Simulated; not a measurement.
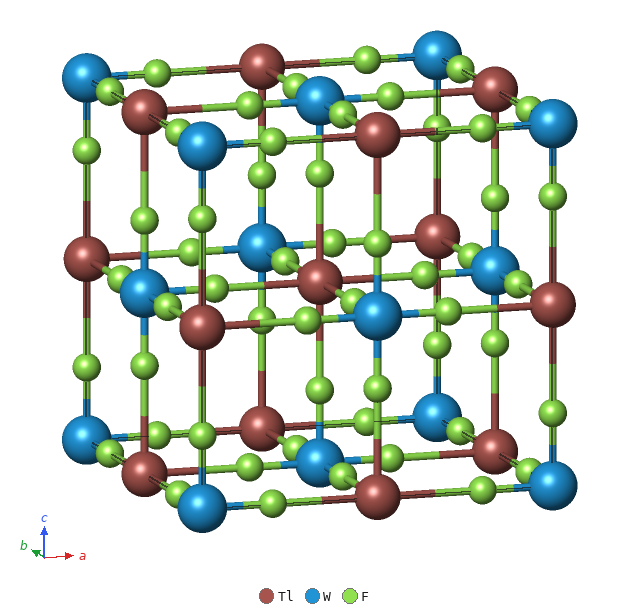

Ball-and-stick model, viewed slightly off an axis. One conventional unit cell is outlined, and atoms on its boundary appear in each equivalent place.

TlWF6, space group Fm-3m (No. 225), a = 9.543 Å, b = 9.543 Å, c = 9.543 Å, α = 90.00°, β = 90.00°, γ = 90.00°. The cell started as a structure type filled with these elements by a generator (whether the compound takes this form wasn't checked). Earlier steps of the study may have refined or changed the cell and positions. The program was used for an electronic-structure calculation on it.

This one geometry was computed with an electronic-structure code (DFT, plane waves, PAW) at three levels of theory: PBE, r2SCAN and PBE+U (U_eff = 6.20 eV on W d).

Q: Which level gives the highest pressure at this volume, and what does that say about its equilibrium volume?

A: Highest: PBE (0.0 GPa) and PBE+U (U_eff = 6.20 eV on W d) (0.3 GPa), which points to the largest equilibrium volume. Lowest, with the smallest volume: r2SCAN (-1.8 GPa). Levels within 0.5 GPa of each other can't be told apart.

Q: How does the band gap change with the level of theory?

A: All levels give a metal.

Q: Collect the results in a table.

A:
| level | cutoff (eV) | k-mesh of the run's cell | gap (eV) | pressure (GPa) |
| --- | --- | --- | --- | --- |
| PBE | 420 | 8×8×8 | metal | 0.0 |
| r2SCAN | 500 | 8×8×8 | metal | -1.8 |
| PBE+U (U_eff = 6.20 eV on W d) | 420 | 8×8×8 | metal | 0.3 |

Gaps are taken on the k-mesh, the band path or extra points of each run.

Run times: 3 timed runs behind this (inputs of 8 atoms) took 53 to 56 s of wall time each, on 4 threads of Arm Neoverse V1. Of these: PBE+U single point, 55 s; r2SCAN single point, 56 s. Launch command: `dft run input.yaml --threads 4 --pin off --max-ram 8192MiB --backend cpu --events-out ev --progress --plain --runs-dir out`. This isn't a like-for-like benchmark. The hosts were shared, so the times are rough. The program was a development build.
